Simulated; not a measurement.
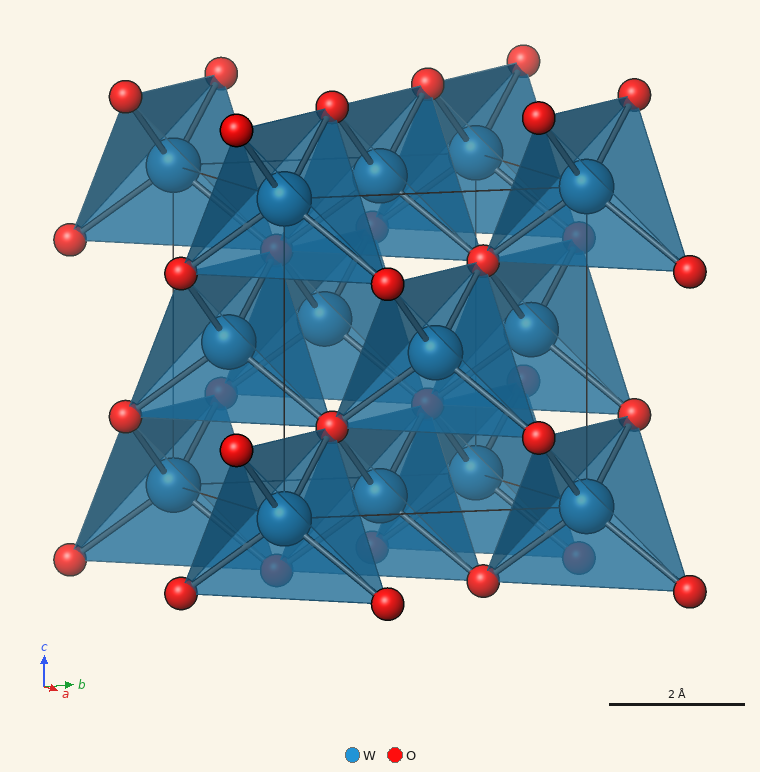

Figure 1. The input geometry (polyhedral view of the cell 4 times as large as that of the calculation, set on its symmetry axes, seen slightly off an axis; polyhedra are completed across the faces of the cell). An atom can appear more than once, as a periodic image.

# Single-point calculation, with input and output: WO (part 1 of 2)

- system: WO (F-43m, 2 atoms in the cell)
- method: DFT r2SCAN+U, scalar-relativistic, plane waves, PAW, Ueff = 6.2 eV on W d, spin-polarised

The structure was built on a prototype by a generator; it need not be a known phase. Figures and captions count atoms from 1; the log counts them from 0 in places.

## Log
```
W: projections on atomic orbitals take those of the free atom [Kr 4d10 4f14] 5s2 5p6 5d4 6s2, of charge +0.00 (hamiltonian.pseudopotentials.projection_atoms); the dataset's partial waves leave at most 6.5e-5 of an orbital's norm unspanned inside its sphere
O: projections on atomic orbitals take those of the free atom [He] 2s2 2p4, of charge +0.00 (hamiltonian.pseudopotentials.projection_atoms); the dataset's partial waves leave at most 1.9e-8 of an orbital's norm unspanned inside its sphere
Engine: dft, x86_64-unknown-linux-gnu
Pseudopotentials: kind: paw
Pseudopotential: W, paw, valence charge 14, recommended cutoff 500 eV (meta_gga), W.paw
Pseudopotential: O, paw, valence charge 6, recommended cutoff 500 eV (meta_gga), O.paw
Functional definition: r2SCAN
  parameter k0 = 0.174
  parameter k1 = 0.065
  parameter a1 = 4.9479
  exchange = r2scan_x(k0 = k0, k1 = k1, a1 = a1)
  correlation = r2scan_c
Crystal: 2 atoms, lattice volume = 27.618 Å³
Basis set: ecut = 500 eV, 725 PW (Γ), exchange–correlation on 100×100×100 points (64 copies of the dense FFT grid, shifted against one another)
Bands: 15, of which v1, the nominal top of the filled ones, is band 10 counted from 1 (9 counted from 0)
Symmetry: 24 space group operations
Space group: F-43m (ITA 216), of the structure as read, at distance tolerance 3.0e-5 Å
Magnetic group: BNS 216.74 (UNI 1576), of the structure as read, at distance tolerance 3.0e-5 Å
k-points: 47 of 1000 (time reversal used)
Non-local potential: W, projectors of the file, l = 0: 3, l = 1: 2, l = 2: 2, l = 3: 1
Non-local potential: O, projectors of the file, l = 0: 2, l = 1: 2, l = 2: 1
PAW form: soft (Blöchl's): semilocal exchange-correlation on the pseudo side does not see the compensation charge
PAW frozen core: W, regenerated for the run's functional (the file was generated under x = pbe(κ = 0.804, μ = 0.2195149727645171), c = pbe(β = 0.06672455060314922))
PAW frozen core: O, regenerated for the run's functional (the file was generated under x = pbe(κ = 0.804, μ = 0.2195149727645171), c = pbe(β = 0.06672455060314922))
PAW one-centre angular grid: W, 590 points (default); XC on 160 Gauss nodes
PAW one-centre angular grid: O, 302 points (default); XC on 160 Gauss nodes
Initial density: superposition of atomic densities (chi_scale 0.1, normalization cell, long waves kept (reshape's long-wave potential 0.00 eV rms))
Starting moments: Σ|m| = 1 μB on 1 of 2 sites
Initial wavefunctions: pseudopotential atomic-orbital guess
Functional: x = r2scan, c = r2scan; τ floored in thin density (d = 2e-4 eV/Å³)
iter 1 solved again at ethr=2.01e-3 eV; its pass at ethr=3.10e-3 eV (dr2=4.03e-1 eV) is discarded
SCF iter   1: F=—  HF=-10955.800931 eV  |F-HF|=—  |Δ(HF+E_count)|=         —  Δρ=3.98e-2 (↑3.89e-2 ↓3.98e-2)  dr2=4.03e-1  dr2_τ=6.98e-2  dr2_m=2.57e-1  M=1.820 μB ∫|m|=1.823 μB  β_m=1.00  ethr=2.01e-3  ⟨swp⟩=1.0  Hψ=8932  notcnv=0
preconditioner: auto → none  [insulator: Δε(μ)=0.055 eV  Ē_g=12.537 eV  σ=0.020 eV  W_gap=0.87  n_scr=8 (ndim 8)  ℏωp=24.5 eV  f_vac=0.000  D(μ)=0.36/eV (n_scr^D=0)  ε∞_Penn≈4.8]
SCF iter   2: F=—  HF=-10957.344549 eV  |F-HF|=—  |Δ(HF+E_count)|=    1.54e0  Δρ=2.38e-2 (↑2.38e-2 ↓1.80e-2)  dr2=1.25e-1  dr2_τ=7.31e-3  dr2_m=3.98e-2  M=2.000 μB ∫|m|=2.032 μB  β_m=1.00  ethr=2.01e-3  ⟨swp⟩=2.6  Hψ=2823  notcnv=0  κ⁻¹=1.0e0(r=1)
SCF iter   3: F=—  HF=-10957.977516 eV  |F-HF|=—  |Δ(HF+E_count)|=   6.33e-1  Δρ=1.32e-2 (↑1.32e-2 ↓1.01e-2)  dr2=4.86e-2  dr2_τ=1.59e-3  dr2_m=3.69e-3  M=2.000 μB ∫|m|=2.060 μB  β_m=1.00  ethr=6.24e-4  ⟨swp⟩=3.0  Hψ=3386  notcnv=0  defer=47  κ⁻¹=6.9e-2(r=2)
SCF iter   4: F=—  HF=-10958.301101 eV  |F-HF|=—  |Δ(HF+E_count)|=   3.24e-1  Δρ=2.40e-3 (↑2.40e-3 ↓1.25e-3)  dr2=1.56e-3  dr2_τ=5.85e-5  dr2_m=2.99e-4  M=2.000 μB ∫|m|=2.068 μB  β_m=1.00  ethr=2.43e-4  ⟨swp⟩=2.6  Hψ=2759  notcnv=0  defer=49  κ⁻¹=2.6e-4(r=3)
SCF iter   5: F=—  HF=-10958.456352 eV  |F-HF|=—  |Δ(HF+E_count)|=   1.55e-1  Δρ=2.93e-3 (↑2.93e-3 ↓2.16e-3)  dr2=5.79e-3  dr2_τ=1.28e-4  dr2_m=1.23e-4  M=2.000 μB ∫|m|=2.065 μB  β_m=0.30  ethr=7.80e-6  ⟨swp⟩=2.4  Hψ=2740  notcnv=0  defer=53  κ⁻¹=2.3e-4(r=4)
SCF iter   6: F=—  HF=-10958.536929 eV  |F-HF|=—  |Δ(HF+E_count)|=   8.06e-2  Δρ=2.12e-3 (↑2.12e-3 ↓1.23e-3)  dr2=2.28e-3  dr2_τ=2.06e-5  dr2_m=1.60e-4  M=2.000 μB ∫|m|=2.062 μB  β_m=0.30  ethr=7.80e-6  ⟨swp⟩=2.3  Hψ=2587  notcnv=0  defer=55  κ⁻¹=1.8e-5(r=5)
SCF iter   7: F=—  HF=-10958.578663 eV  |F-HF|=—  |Δ(HF+E_count)|=   4.17e-2  Δρ=1.56e-3 (↑1.56e-3 ↓6.13e-4)  dr2=6.84e-4  dr2_τ=1.04e-5  dr2_m=1.66e-4  M=2.000 μB ∫|m|=2.060 μB  β_m=0.30  ethr=7.80e-6  ⟨swp⟩=2.2  Hψ=2213  notcnv=0  defer=54  κ⁻¹=2.9e-6(r=6)
SCF iter   8: F=—  HF=-10958.600464 eV  |F-HF|=—  |Δ(HF+E_count)|=   2.18e-2  Δρ=1.26e-3 (↑5.15e-4 ↓1.26e-3)  dr2=3.74e-4  dr2_τ=2.06e-5  dr2_m=1.40e-4  M=2.000 μB ∫|m|=2.057 μB  β_m=0.30  ethr=3.42e-6  ⟨swp⟩=2.0  Hψ=2616  notcnv=0  defer=54  κ⁻¹=3.9e-7(r=7)
SCF iter   9: F=—  HF=-10958.611738 eV  |F-HF|=—  |Δ(HF+E_count)|=   1.13e-2  Δρ=1.01e-3 (↑1.01e-3 ↓5.76e-4)  dr2=8.18e-5  dr2_τ=1.09e-5  dr2_m=1.50e-4  M=2.000 μB ∫|m|=2.055 μB  β_m=0.30  ethr=1.87e-6  ⟨swp⟩=2.1  Hψ=2178  notcnv=0  defer=54  κ⁻¹=1.3e-7(r=8)
SCF iter  10: F=—  HF=-10958.617775 eV  |F-HF|=—  |Δ(HF+E_count)|=   6.04e-3  Δρ=1.07e-3 (↑1.07e-3 ↓4.71e-4)  dr2=1.55e-4  dr2_τ=3.79e-6  dr2_m=1.34e-4  M=2.000 μB ∫|m|=2.052 μB  β_m=0.30  ethr=4.09e-7  ⟨swp⟩=2.1  Hψ=1707  notcnv=0  defer=54  κ⁻¹=4.2e-8(r=8)
SCF iter  11: F=—  HF=-10958.620972 eV  |F-HF|=—  |Δ(HF+E_count)|=   3.20e-3  Δρ=1.02e-3 (↑1.02e-3 ↓4.00e-4)  dr2=1.49e-4  dr2_τ=3.15e-6  dr2_m=1.15e-4  M=2.000 μB ∫|m|=2.051 μB  β_m=0.30  ethr=4.09e-7  ⟨swp⟩=1.8  Hψ=1640  notcnv=0  defer=54  κ⁻¹=1.9e-8(r=8)
SCF iter  12: F=—  HF=-10958.622664 eV  |F-HF|=—  |Δ(HF+E_count)|=   1.69e-3  Δρ=8.23e-4 (↑8.23e-4 ↓4.21e-4)  dr2=5.50e-5  dr2_τ=2.47e-6  dr2_m=9.46e-5  M=2.000 μB ∫|m|=2.049 μB  β_m=0.30  ethr=4.09e-7  ⟨swp⟩=2.1  Hψ=1807  notcnv=0  defer=54  κ⁻¹=3.9e-8(r=8)
SCF iter  13: F=—  HF=-10958.623579 eV  |F-HF|=—  |Δ(HF+E_count)|=   9.15e-4  Δρ=5.72e-4 (↑5.72e-4 ↓5.19e-4)  dr2=8.05e-7  dr2_τ=1.99e-6  dr2_m=7.52e-5  M=2.000 μB ∫|m|=2.048 μB  β_m=0.30  ethr=2.75e-7  ⟨swp⟩=2.1  Hψ=1958  notcnv=0  defer=54  κ⁻¹=6.0e-8(r=8)
SCF iter  14: F=—  HF=-10958.624090 eV  |F-HF|=—  |Δ(HF+E_count)|=   5.11e-4  Δρ=5.72e-4 (↑5.72e-4 ↓4.20e-4)  dr2=7.22e-6  dr2_τ=1.41e-6  dr2_m=6.20e-5  M=2.000 μB ∫|m|=2.047 μB  β_m=0.30  ethr=4.02e-9  ⟨swp⟩=3.0  Hψ=2599  notcnv=0  defer=54  κ⁻¹=3.8e-8(r=8)
SCF iter  15: F=—  HF=-10958.624383 eV  |F-HF|=—  |Δ(HF+E_count)|=   2.93e-4  Δρ=5.93e-4 (↑5.93e-4 ↓3.08e-4)  dr2=2.46e-5  dr2_τ=1.25e-6  dr2_m=5.07e-5  M=2.000 μB ∫|m|=2.045 μB  β_m=0.30  ethr=4.02e-9  ⟨swp⟩=2.8  Hψ=2499  notcnv=0  defer=54  κ⁻¹=3.8e-8(r=8)
SCF iter  16: F=—  HF=-10958.624548 eV  |F-HF|=—  |Δ(HF+E_count)|=   1.65e-4  Δρ=5.08e-4 (↑5.08e-4 ↓2.89e-4)  dr2=1.46e-5  dr2_τ=9.30e-7  dr2_m=3.98e-5  M=2.000 μB ∫|m|=2.045 μB  β_m=1.20  ethr=4.02e-9  ⟨swp⟩=2.6  Hψ=2493  notcnv=0  defer=54
Mixer restart at iter 16: flushing history
spin-set hold released at iteration 16 (site moments' squared step at or under half its running peak, from the soft ceiling on): the magnetisation degrees of freedom join the quasi-Newton model from the next iteration; the mixer history was flushed
SCF iter  17: F=—  HF=-10958.624672 eV  |F-HF|=—  |Δ(HF+E_count)|=   1.24e-4  Δρ=1.44e-4 (↑1.44e-4 ↓9.46e-5)  dr2=1.36e-6  dr2_τ=6.99e-7  dr2_m=3.34e-6  M=2.000 μB ∫|m|=2.043 μB  β_m=1.20  ethr=4.02e-9  ⟨swp⟩=3.5  Hψ=3117  notcnv=0  defer=54  κ⁻¹=1.0e0(r=1)
SCF iter  18: F=—  HF=-10958.624763 eV  |F-HF|=—  |Δ(HF+E_count)|=   9.14e-5  Δρ=3.46e-5 (↑3.46e-5 ↓2.44e-5)  dr2=2.22e-7  dr2_τ=2.90e-8  dr2_m=7.84e-8  M=2.000 μB ∫|m|=2.041 μB  β_m=1.20  ethr=4.02e-9  ⟨swp⟩=3.3  Hψ=2736  notcnv=0  defer=54  κ⁻¹=1.8e-1(r=2)
SCF iter  19: F=—  HF=-10958.624812 eV  |F-HF|=—  |Δ(HF+E_count)|=   4.89e-5  Δρ=1.54e-5 (↑1.54e-5 ↓9.23e-6)  dr2=6.47e-8  dr2_τ=3.62e-9  dr2_m=1.11e-8  M=2.000 μB ∫|m|=2.040 μB  β_m=1.20  ethr=5.00e-10  ⟨swp⟩=12.9  Hψ=10514  notcnv=0  κ⁻¹=1.9e-2(r=3)
SCF iter  20: F=—  HF=-10958.624816 eV  |F-HF|=—  |Δ(HF+E_count)|=   3.56e-6  Δρ=1.09e-5 (↑1.09e-5 ↓9.84e-6)  dr2=1.12e-8  dr2_τ=3.22e-9  dr2_m=1.89e-8  M=2.000 μB ∫|m|=2.040 μB  β_m=1.20  ethr=3.23e-10  ⟨swp⟩=9.3  Hψ=9129  notcnv=0  κ⁻¹=2.4e-3(r=4)
SCF iter  21: F=—  HF=-10958.624818 eV  |F-HF|=—  |Δ(HF+E_count)|=   1.78e-6  Δρ=6.49e-6 (↑6.49e-6 ↓5.83e-6)  dr2=1.96e-9  dr2_τ=2.26e-9  dr2_m=8.79e-9  M=2.000 μB ∫|m|=2.040 μB  β_m=1.20  ethr=5.61e-11  ⟨swp⟩=9.2  Hψ=8935  notcnv=0  κ⁻¹=8.7e-4(r=5)
SCF iter  22: F=-10958.624818 eV  HF=-10958.624818 eV  |F-HF|=6.56e-9  |Δ(HF+E_count)|=   2.64e-7  Δρ=1.18e-6 (↑9.99e-7 ↓1.18e-6)  dr2=4.18e-10  dr2_τ=3.49e-11  dr2_m=1.74e-10  M=2.000 μB ∫|m|=2.040 μB  ethr=9.81e-12  ⟨swp⟩=8.6  Hψ=7974  notcnv=0
SCF 1 converged in 22 iterations: F = -10958.624818 eV  dr2 = 4.18e-10
  greatest PAW one-centre occupation: 0.999 electrons in one spin orbital (limit 2), on the W atom at site 0 (counted from 0), in its partial waves of l = 0
Symmetry: 6 space group operations
k-points: 116 of 1000 (time reversal used)
Initial density: read from a saved state, or passed on in memory by an earlier SCF of this step, an earlier step, the calling program or the single point that the run made first
Starting moments: Σ|m| = 1 μB on 1 of 2 sites; this step starts from the density that it was given
Initial wavefunctions: those read from a saved state, or passed on in memory by an earlier step or the calling program
iter 1 solved again at ethr=2.09e-12 eV; its pass at ethr=5.00e-6 eV (dr2=4.18e-10 eV) is discarded
```

Cost: the r2SCAN+U single point behind this (2 atoms in its input) took 70 s of wall time on one thread of Intel Xeon at 2.5 GHz (Skylake/Cascade Lake), with a peak memory of 0.57 GiB. Command: `dft run input.yaml --threads 1 --pin off --max-ram 2560MiB --backend cpu --events-out ev --progress --plain --runs-dir out`. The host was shared, and the program was a development build.
